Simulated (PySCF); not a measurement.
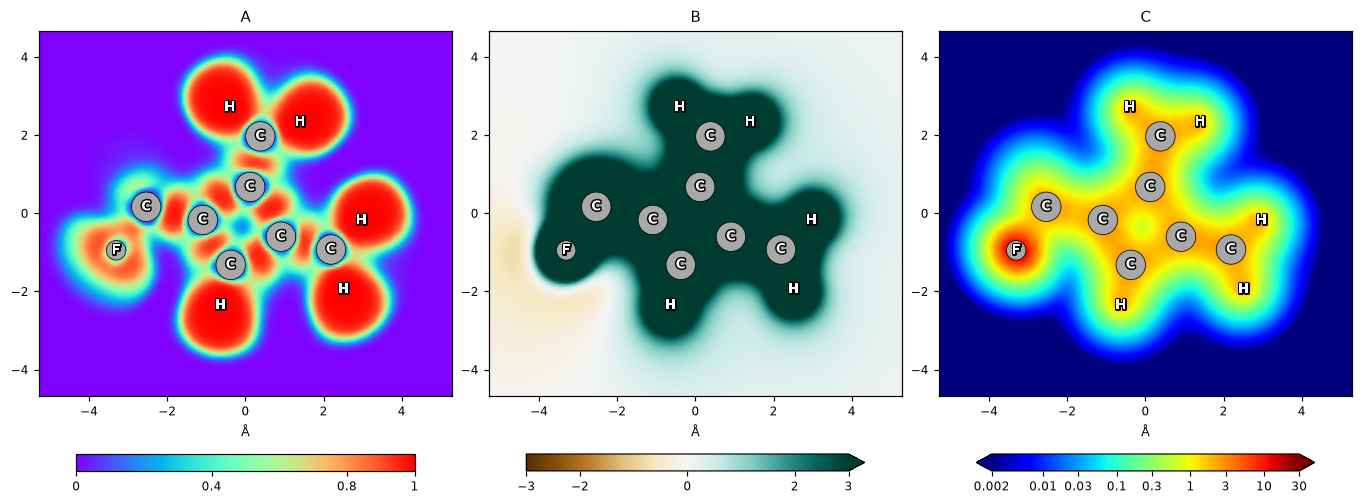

C7H6F2 (SMILES C=C1C=C(C(F)F)C1=C): 3 fields on the plane of atoms C8, C9 and H14, with unlabelled colour scales. Grey discs cover the atomic cores.

Geometry: GFN2-xTB.

Theory: PBE0/def2-SVPD, SCF density, gas phase in PySCF.

```yaml
atoms:
  - { symbol: C, position_ang: [-2.3096, -1.2442, 0.1046] }
  - { symbol: C, position_ang: [-1.0722, -0.7853, 0.0533] }
  - { symbol: C, position_ang: [0.2793, -1.3674, -0.0241] }
  - { symbol: C, position_ang: [0.8704, -0.1493, -0.0254] }
  - { symbol: C, position_ang: [2.2735, 0.3371, -0.0731] }
  - { symbol: F, position_ang: [2.4949, 1.1082, -1.1732] }
  - { symbol: F, position_ang: [3.1542, -0.6912, -0.1444] }
  - { symbol: C, position_ang: [-0.4225, 0.5638, 0.0450] }
  - { symbol: C, position_ang: [-0.8158, 1.8234, 0.0687] }
  - { symbol: H, position_ang: [-2.5203, -2.3002, 0.0961] }
  - { symbol: H, position_ang: [-3.1534, -0.5784, 0.1562] }
  - { symbol: H, position_ang: [0.6472, -2.3743, -0.0619] }
  - { symbol: H, position_ang: [2.5393, 0.9475, 0.8089] }
  - { symbol: H, position_ang: [-1.8594, 2.0823, 0.1107] }
  - { symbol: H, position_ang: [-0.1099, 2.6360, 0.0367] }
```

Q: The panels show electron density, electron localisation function and electrostatic potential in some order. Assign them.

A: Panel A: electron localisation function. Panel B: electrostatic potential (strongly positive close to the atoms, with negative regions outside electron-rich atoms). Panel C: electron density. From the grid: C–C (1.32 Å): ρ at the midpoint is about 2.3 e/Å³; the ELF peaks at about 0.95 between the atoms; a multiple bond. C–F (1.36 Å): the density is about 2.2 e/Å³ at the midpoint, with its minimum of 1.7 e/Å³ about 0.5 Å from C; the ELF peaks at about 0.85 between the atoms: a polar covalent bond.

Time and hardware: the TDDFT PBE0/def2-SVPD run behind this (15 atoms in its input) needed 55 s of wall time on one thread of Intel Xeon Platinum 8488C, with a peak memory of 0.95 GiB. The host was shared with other jobs.
